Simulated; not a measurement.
Ga3PN2: single-point calculation

- system: Ga3PN2 (6 atoms in the cell)
- method: DFT, r2SCAN, plane waves, PAW

The structure was built on a prototype by a generator; it need not be a known phase. The run did not end well. The geometry comes from this level: r2SCAN. It belongs to a series of runs on one base structure; here: scf.eigensolver.kind = dense.

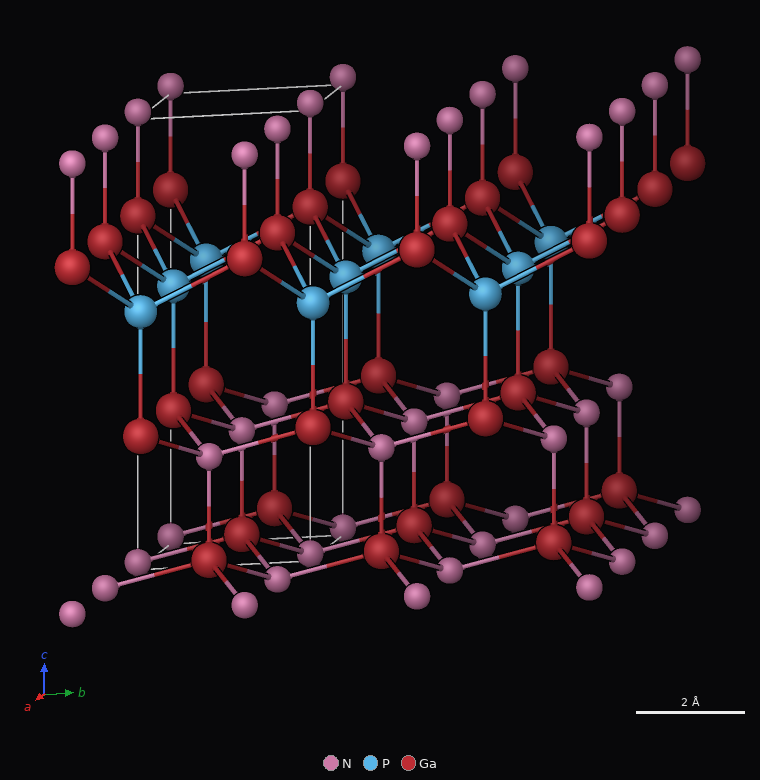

**Figure 1.** The structure (ball-and-stick view of the cell of the calculation, repeated 3 × 3 × 1, seen slightly off an axis). Near neighbours in the crystal (not all of them lie inside the picture): N has 4 Ga at 1.95 to 2.05 Å; P has 4 Ga at 2.22 to 2.34 Å; Ga has 4 N at 1.95 to 2.04 Å; Ga has 3 N at 2.05 Å and 1 P at 2.34 Å; Ga has 1 N at 1.95 Å and 3 P at 2.22 Å.

**Input file**
```yaml
crystal:
  lattice:
    - [3.39634615, 0.0, 0.0]
    - [-1.698173075, 2.9413220459, 0.0]
    - [0.0, 0.0, 8.4453061272]
  atoms:
    - { symbol: "N", position: [0.0, 0.0, 0.0166058596] }
    - { symbol: "N", position: [0.3333333333, 0.6666666667, 0.3154627356] }
    - { symbol: P, position: [0.6666666667, 0.3333333333, 0.6623394877] }
    - { symbol: Ga, position: [0.3333333333, 0.6666666667, 0.0845341112] }
    - { symbol: Ga, position: [0.6666666667, 0.3333333333, 0.3852571604] }
    - { symbol: Ga, position: [0.0, 0.0, 0.7858006454] }
kpoints:
  mp_grid: { grid: [6, 6, 2] }
hamiltonian:
  xc: r2scan
scf:
  occupations: { method: fermi_dirac, width: 0.02 }
  n_extra_bands: 5
  eigensolver: { kind: dense }
output:
  forces: true
  stress: true
  eigenvalues: true
```

Machine: 4 threads of Arm Neoverse N1, 98 GiB of memory available, shared host.

Launched with:
```bash
dft run input.yaml --threads 4 --pin off --max-ram 4608MiB --backend cpu --events-out ev --progress --plain --runs-dir out
```

**Log**
```
scf.n_extra_bands = 5 over 27 filled bands (N_el = 54.0): the run solves 32 bands
Engine: dft, aarch64-unknown-linux-gnu
Pseudopotentials: kind: paw
Pseudopotential: N, paw, valence charge 5, recommended cutoff 500 eV (meta_gga), N.paw
Pseudopotential: P, paw, valence charge 5, recommended cutoff 500 eV (meta_gga), P.paw
Pseudopotential: Ga, paw, valence charge 13, recommended cutoff 500 eV (meta_gga), Ga.paw
Functional definition: r2SCAN
  parameter k0 = 0.174
  parameter k1 = 0.065
  parameter a1 = 4.9479
  exchange = r2scan_x(k0 = k0, k1 = k1, a1 = a1)
  correlation = r2scan_c
Crystal: 6 atoms, lattice volume = 84.366 Å³
Basis set: ecut = 500 eV, 2131 PW (Γ), exchange–correlation on 100×100×256 points (64 copies of the dense FFT grid, shifted against one another)
Bands: 32, of which v1, the nominal top of the filled ones, is band 27 counted from 1 (26 counted from 0)
Symmetry: 6 space group operations
Space group: P3m1 (ITA 156), of the structure as read, at distance tolerance 4.4e-5 Å
k-points: 14 of 72 (time reversal used)
Non-local potential: N, projectors of the file, l = 0: 2, l = 1: 2, l = 2: 1
Non-local potential: P, projectors of the file, l = 0: 2, l = 1: 2, l = 2: 2
Non-local potential: Ga, projectors of the file, l = 0: 2, l = 1: 2, l = 2: 3, l = 3: 1
PAW form: soft (Blöchl's): semilocal exchange-correlation on the pseudo side does not see the compensation charge
PAW frozen core: N, regenerated for the run's functional (the file was generated under x = pbe(κ = 0.804, μ = 0.2195149727645171), c = pbe(β = 0.06672455060314922))
PAW frozen core: P, regenerated for the run's functional (the file was generated under x = pbe(κ = 0.804, μ = 0.2195149727645171), c = pbe(β = 0.06672455060314922))
PAW frozen core: Ga, regenerated for the run's functional (the file was generated under x = pbe(κ = 0.804, μ = 0.2195149727645171), c = pbe(β = 0.06672455060314922))
PAW one-centre angular grid: N, 302 points (default); XC on 160 Gauss nodes
PAW one-centre angular grid: P, 302 points (default); XC on 160 Gauss nodes
PAW one-centre angular grid: Ga, 590 points (default); XC on 160 Gauss nodes
Initial density: superposition of atomic densities (neutral atoms: chi_scale 0, normalization atom), corrected by the library's trained network
Initial wavefunctions: pseudopotential atomic-orbital guess
Eigensolver: Dense (14 Hₖ)
Functional: x = r2scan, c = r2scan; τ floored in thin density (d = 2e-4 eV/Å³)
SCF iter   1: F=—  HF=-12901.589745 eV  |F-HF|=—  |Δ(HF+E_count)|=         —  Δρ=1.11e-2  dr2=7.27e-2  dr2_τ=1.39e-1  ethr=1.00e-1
preconditioner: auto → Resta (q_TF=auto, 2.533 Å⁻¹)  ε∞=4.6  [insulator: Δε(μ)=0.375 eV  Ē_g=15.760 eV  σ=0.020 eV  W_gap=0.64  n_scr=24 (ndim 8)  ℏωp=29.7 eV  f_vac=0.003  D(μ)=0.98/eV (n_scr^D=2)  ε∞_Penn≈4.6]
```

**Outcome**

```tsv
quantity	value
outcome	stopped at the time limit
space group (tolerance 0.01 Å)	P3m1 (156)
wall time	66 s (CPU time 4.1 min)
peak memory	2.8 GiB
```

**What went wrong**

Settings chosen away from the usual ones: scf.eigensolver.kind = dense. The run was cut off by its time limit, so the output is incomplete.
